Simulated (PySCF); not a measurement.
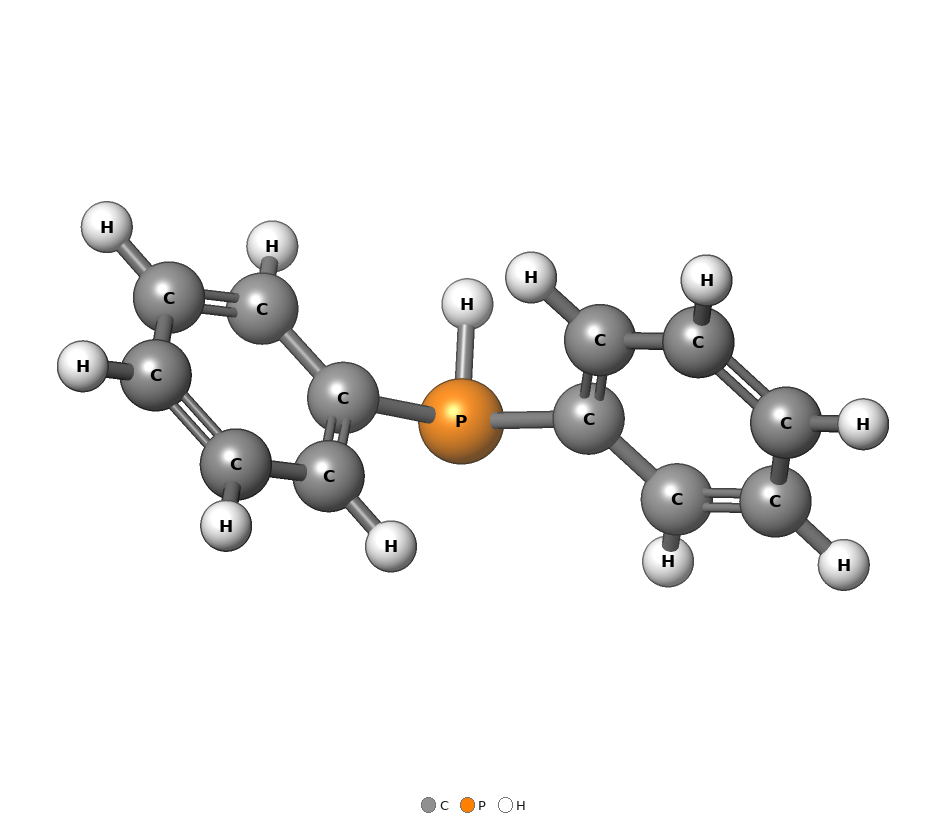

The computed structure is the end point of a PBE0-D3(BJ)/def2-SVP optimisation. No frequency run is at hand to confirm it as a minimum. Method: PBE0/pcSseg-1 in chloroform (IEF-PCM) (PySCF 2.14.0).

Predict the main results.

The species is C₁₂H₁₁P (`c1ccc(Pc2ccccc2)cc1`).
- dipole moment: 1.82 D
- HOMO energy (Kohn–Sham orbital): −6.57 eV
- LUMO energy (Kohn–Sham orbital): −0.81 eV
- HOMO–LUMO gap: 5.76 eV

Run time: the PBE0/pcSseg-1 NMR shielding run behind this (24 atoms in its input) took 17 s of wall time on 2 threads of Arm Neoverse V1, with a peak memory of 1 GiB. The host was shared, so the time is rough.
